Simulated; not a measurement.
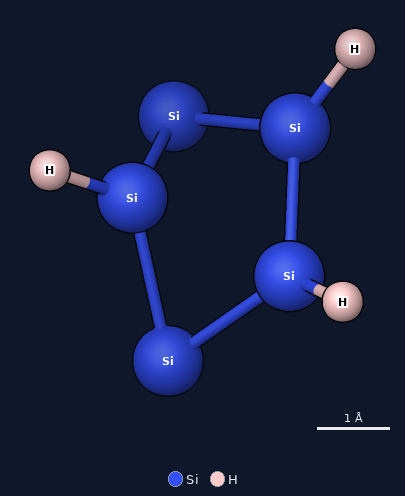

**Figure 1.** The structure (ball-and-stick view, seen at a tilt). Bond lengths as drawn: H–Si 1.50 to 1.51 Å and Si–Si 2.29 to 2.41 Å.

**Single-point calculation of Si5H3 (charge +1)**

System: Si5H3, charge +1, multiplicity 2.
Method: UKS PBE0/ANO-RCC-VTZP.

The geometry comes from this level: PBE-D4/def2-SVP.

Input:
```yaml
crystal:
  periodic: [false, false, false]
  atoms:
    - {symbol: Si, position_ang: [-0.984743, -1.098723, 0.058954]}
    - {symbol: Si, position_ang: [1.250595, 1.614564, 1.412542]}
    - {symbol: Si, position_ang: [0.950479, -2.083191, 0.926562]}
    - {symbol: Si, position_ang: [1.276295, -0.042052, -0.304860]}
    - {symbol: Si, position_ang: [-0.819681, 1.155605, 0.419149]}
    - {symbol: H, position_ang: [-2.042442, -1.716281, -0.817572]}
    - {symbol: H, position_ang: [2.158898, 0.028073, -1.516836]}
    - {symbol: H, position_ang: [-1.789400, 2.142005, -0.177950]}
basis:
  gaussian: {orbitals: ANO-RCC-VTZP, fitting: {mean_field: cc-pVTZ-jkfit}}
total_charge: 1
magnetization: {spin_polarized: true, initial_magnetization: 1}
hamiltonian: {xc: {name: PBE0}}
scf: {lower_state_search: off}
output: {forces: true}
```

Run on 4 threads of Arm Neoverse V2, 23 GiB of memory available, shared host.

Launch command:
```bash
dft run in.yaml --threads 4 --pin off --events-out ev --progress --plain --max-ram 4787MiB
```

What the program printed:
```
Error: a molecule whose nuclei and cores have a total charge of 73 cannot have a net charge of 1 together with 1 unpaired electrons
```

What the run reported:

```json
{"quantity": "outcome", "value": "refused by the program"}
```

What went wrong:

This input holds a deliberate fault: the charge and multiplicity don't fit the number of electrons. The program refused the input: “a molecule whose nuclei and cores have a total charge of 73 cannot have a net charge of 1 together with 1 unpaired electrons”

The run behind this (8 atoms in its input) lasted 0.05 s of wall time on 4 threads of Arm Neoverse V2. The machine was shared, and the program was a development build.
